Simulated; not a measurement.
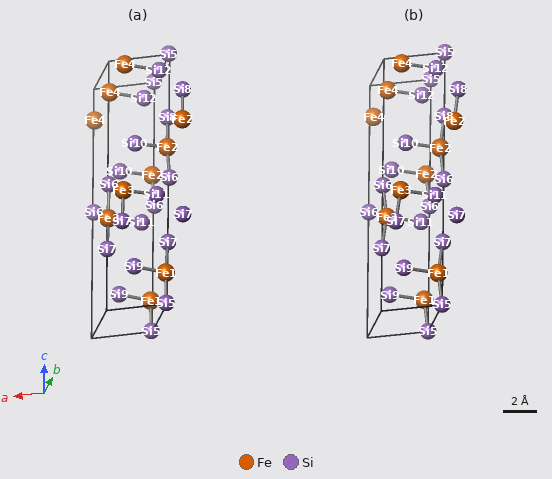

The structure of a crystal of FeSi₂ (a generated structure, set up in P1) (coarse preliminary run) before (left) and after (right) a relaxation, at one scale.

A ball-and-stick model of the cell of the calculation, repeated 1 × 2 × 1 with one cell outlined, seen from a free direction.

These are results of DFT PBE, scalar-relativistic, plane waves, PAW, not measurements. (plane-wave cutoff 420 eV; k-point mesh 6 × 6 × 2; occupations gaussian; smearing width 0.2 eV; no spin polarisation; cell and atoms relaxed; force threshold 0.025 eV/Å; at most 60 steps)

**Describe what moved and what it gained.**

The run was cut off at its time limit before the relaxation converged, so the last structure is only a point on the way. The atom that moves furthest relative to the cell is Si9 (0.35 Å in a general direction near [3 2 0]). By element the largest moves are Si 0.35 Å, Fe 0.22 Å. The volume changes by −2.5 %, with a 3.819 → 3.810 Å (−0.2 %), b 3.841 → 3.649 Å (−5.0 %), c 16.841 → 17.040 Å (+1.2 %), α 87.9° → 87.8°, β 91.0° → 91.1°, γ 117.7° → 115.8°. Among the contacts that change: Si7–Si9 2.895 → 3.248 Å, Fe1–Si9 2.553 → 2.206 Å, Si5–Si9 3.304 → 2.976 Å, Si8–Si10 3.184 → 2.882 Å. Among the angles between lasting bonds that change: Si6–Fe3–Si7 175.8° → 166.0°, Si5–Fe1–Si9 96.5° → 86.9°, Si9–Fe1–Si9 129.4° → 119.9°. The space group stays P1 (No. 1). The energy falls by 121 meV per atom in 2 geometry steps. The largest force component goes from 3.2 to 0.12 eV/Å. The pressure goes from 1.45 to 0.19 GPa. Cost: 3 min on 1 thread of Intel(R) Xeon(R) Platinum 8259CL CPU @ 2.50GHz (Skylake/Cascade Lake), on a shared host, peak memory 0.69 GiB.
